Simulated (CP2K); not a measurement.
# Trichloroethylene: C 1s absorption

Trichloroethylene (C₂HCl₃) as a free molecule: its C 1s excitations, computed by linear-response time-dependent DFT in CP2K (PBE with 45 % exact exchange, aug-pc-1 basis) at a relaxed geometry; the core level is corrected by the GW2X method. Each line is drawn as a Gaussian of 0.4 eV full width. Dashed lines mark the ionisation thresholds.

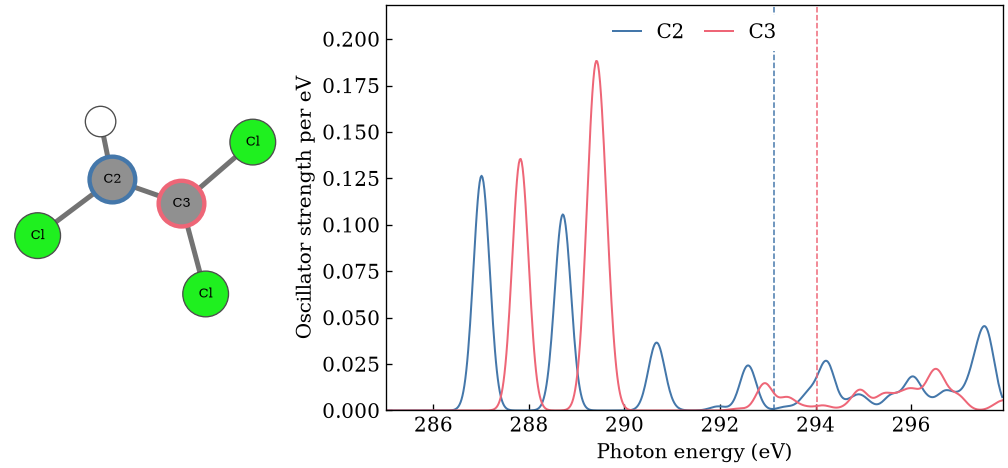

**Which C atom has its first maximum at the lowest photon energy?** C2 (bonded to C, Cl and H), at 287.0 eV.

**How far apart are the first maxima of C2 and C3?** 0.8 eV.

The level of C3 is the deepest: its ionisation energy, 294.0 eV, exceeds that of C2 by 0.9 eV. Against measured spectra such C 1s lines come out up to 2.5 eV too high, by how much varies from molecule to molecule. Vibrations aren't included. Lines above the threshold stand for a continuum and depend on the basis set.

Cost of the run (CP2K, core-level spectrum, PBEh(45%), all-electron, C2HCl3, 6 atoms, basis aug-pc-1): 26 s of wall time on 2 threads of Arm Neoverse V1, shared host.
